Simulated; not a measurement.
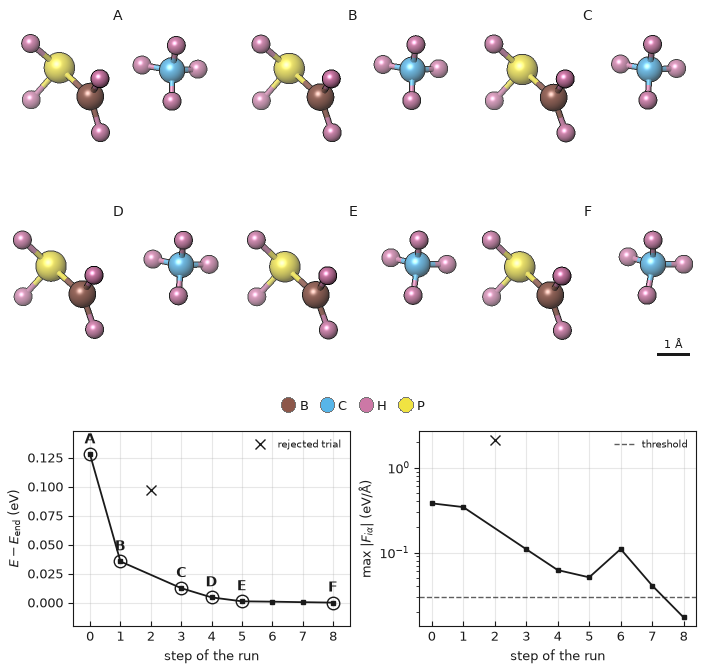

Frames of a relaxation of CH$_{8}$BP, marked on the history of the run. A ball-and-stick model, seen from a free direction.

The run was meant to prepare an end point of a later path (reaction) calculation, from a guessed geometry; whether the relaxed structure still is that end point isn't judged here.

Theory: RKS r2SCAN-D4/def2-SVP. Settings: no spin polarisation; force threshold 0.03 eV/Å; at most 50 steps.

Describe the path.

Answer. The largest move after the best rigid fit is that of an H atom, 0.59 Å. By element the largest moves are H 0.59 Å, C 0.36 Å, P 0.34 Å, B 0.34 Å. Among the contacts that change: B–P 1.901 → 1.857 Å, C–H 1.106 → 1.099 Å. Among the angles between lasting bonds that change: B–P–H 101.4° → 106.3°, B–P–H 101.8° → 106.3°, H–P–H 98.6° → 100.9°. Over 7 accepted moves (8 points after the start) the energy falls by 0.128 eV. Largest force component: 0.38 eV/Å at the start, 0.017 eV/Å at the end. The line search rejected the trial step at point 2 of the run, counted from 0. The run took 22 s on 2 threads of Arm Neoverse V1, on a shared host, peak memory 0.14 GiB. From step 0 to 1: an H atom moves most (0.19 Å), energy −0.092 eV. From step 1 to 3: an H atom moves most (0.10 Å), energy −0.023 eV. From step 3 to 4: an H atom moves most (0.10 Å), energy −0.008 eV. From step 4 to 5: an H atom moves most (0.13 Å), energy −0.003 eV. From step 5 to 8: an H atom moves most (0.11 Å), energy −0.001 eV.

```
step  E − E(0), eV  largest force component, eV/Å      note
   0        0.0000                         0.3801          
   1       -0.0923                         0.3434          
   2       -0.0306                         2.1376  rejected
   3       -0.1153                         0.1096          
   4       -0.1233                         0.0622          
   5       -0.1267                         0.0511          
   6       -0.1270                         0.1101          
   7       -0.1274                         0.0409          
   8       -0.1278                         0.0172
```

Limits of the set-up: the start holds two separate molecules, 2.3 Å apart at their closest, whose relative position is a soft coordinate.
